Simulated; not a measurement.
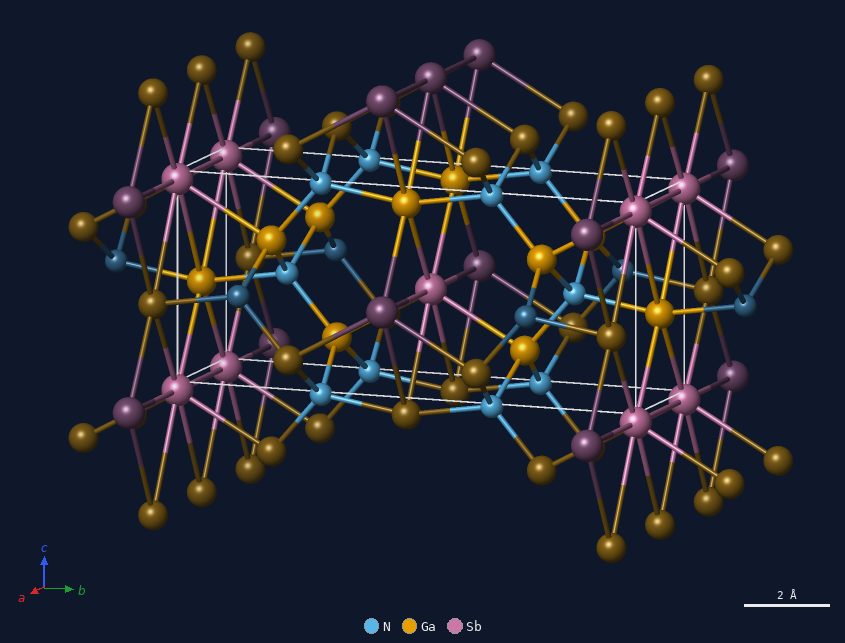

Ball-and-stick drawing of the structure, looking slightly off an axis. The conventional unit cell is drawn as a box. The first bonded neighbours in the surrounding cells are also shown, in fainter colours.

Ga3SbN2, space group Imm2 (No. 44), a = 3.185 Å, b = 11.627 Å, c = 5.079 Å, α = 90.00°, β = 90.00°, γ = 90.00°. The structure comes from a structure type filled with these elements by a generator (whether the compound takes this form wasn't checked). Earlier steps of the study may have refined or changed the cell and positions. It was run through an electronic-structure code as a DFT input.

This one geometry was computed with an electronic-structure code (DFT, plane waves, PAW) at three levels of theory: r2SCAN, PBE with spin-orbit coupling and PBE. It was relaxed beforehand with r2SCAN.

Which level gives the highest pressure at this volume, and what does that say about its equilibrium volume?

Answer. Highest: PBE with spin-orbit coupling (3.8 GPa) and PBE (3.8 GPa), which points to the largest equilibrium volume. Lowest, with the smallest volume: r2SCAN (-0.1 GPa). Levels within 0.5 GPa of each other can't be told apart.

How does the band gap change with the level of theory?

Answer. All levels give a metal.

Collect the results in a table.

Answer.
| level | cutoff (eV) | k-mesh of the run's cell | gap (eV) | pressure (GPa) |
| --- | --- | --- | --- | --- |
| r2SCAN | 500 | 10×10×10 | metal | -0.1 |
| PBE with spin-orbit coupling | 420 | 10×10×10 | metal | 3.8 |
| PBE | 420 | 10×10×10 | metal | 3.8 |

Gaps are taken on the k-mesh, the band path or extra points of each run.

Run times: 3 timed runs behind this (inputs of 6 atoms) took 11 to 52 s of wall time each, on 2 threads of AMD EPYC 7R13 (Zen 3), plus one NVIDIA H100 GPU for one of the runs. For example: PBE band structure, 29 s on 2 threads; r2SCAN single point, 52 s on 2 threads. Each time covers all that its run computed. The hosts were shared, so the times are rough. The program was a development build.
